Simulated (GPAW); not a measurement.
# Sc chain with a Zn atom bridging one bond: current against bias, fitted and tested on a withheld row

System: Sc chain with a Zn atom bridging one bond, 12 Sc and 1 Zn in the cell. Cell as run: a = 9.000, b = 9.000, c = 33.800 Å, angles 90.0, 90.0, 90.0°, 13 atoms. From the study “A Sc chain with a Zn atom bridging one bond: transmission at several levels”.

Method: GPAW LCAO, PAW setups; Landauer transmission from Green's functions with principal layers (ASE), zero bias; GPAW LCAO, PAW setups; Landauer transmission from Green's functions with principal layers (ASE), zero bias (GPAW 26.7.0). Settings shared by all rows: DZP basis, PBE, grid spacing 0.2 Å, smearing width 0.1 eV, energies (-2, 2, 0.05) eV, broadening 0.0001 eV, 1×1×3 SCF mesh, 10 k-points along the leads, period 11.2 Å, temperature 77 K. The geometry was built from estimated bond lengths and not relaxed, so the numbers describe this model structure. The run had no spin polarisation, so a magnetic state, which chains and small molecules with open shells often have, wasn't tested. The currents use the zero-bias T(E) throughout, which holds only while the bias is small against the distance to the nearest feature.

Current through one cell, from the zero-bias transmission. not self-consistent under bias; the bias window is split evenly.

Results; the value marked ? is withheld:

```tsv
bias (V)	current (μA)
0.1	20.3
0.2	39.6
0.5	91.3
1	?
1.5	205.4
2	269.8
```

Q: Fit the rows given and predict the current at bias = 1 V.

**Law.** With a transmission fixed at zero bias and a window split evenly, the current is odd in the bias: the first term is the conductance and the next ones follow the change of the transmission across the window. In symbols, I = c1 V + c3 V³ + c5 V⁵, with current in μA.

**Fit.** Least squares on 5 rows gives c1 = 193.491, c3 = -38.663 and c5 = 6.0041.

```tsv
bias (V)	computed	fit	computed − fit
0.1	20.3	19.31	0.99
0.2	39.6	38.39	1.21
0.5	91.3	92.10	-0.80
1.5	205.4	205.34	0.06
2	269.8	269.81	-0.01
```

In this fit the linear term is a conductance of 2.5 G₀ (G₀ = 77.48 μS).

**Prediction.** At bias = 1 V the law predicts 160.83 μA. The computed value is 147.5 μA, 13.33 below the prediction (8.3 % of it). The row lies between fitted rows, so this is an interpolation. The miss is 17 times the rms residual of the fit, 0.79.

So the prediction fails: the law follows the fitted rows but not this one.

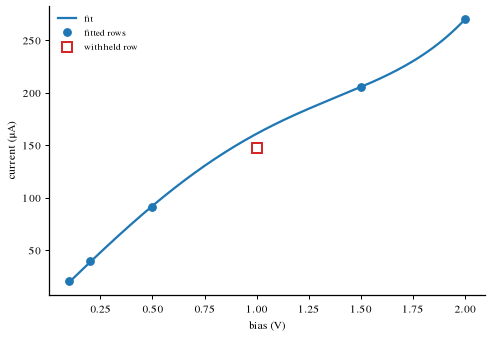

The rows, the fitted law and the withheld row.

The run (GPAW, transmission, PBE, LCAO, Sc12Zn, 13 atoms, k-mesh 1×1×3, basis dzp, transverse mesh 1×1) took 2.7 min on 1 thread of Arm Neoverse V2, shared host.

[Logs are printed without paths, hosts, clocks, repeated set-up lines and the standing remarks that a program may print on its own settings, such as how far it seeks lower states.]

[Hosts, paths, dates, database ids (printed as entryN), source tags and the programs' standing remarks are cut or masked in the printed files.]
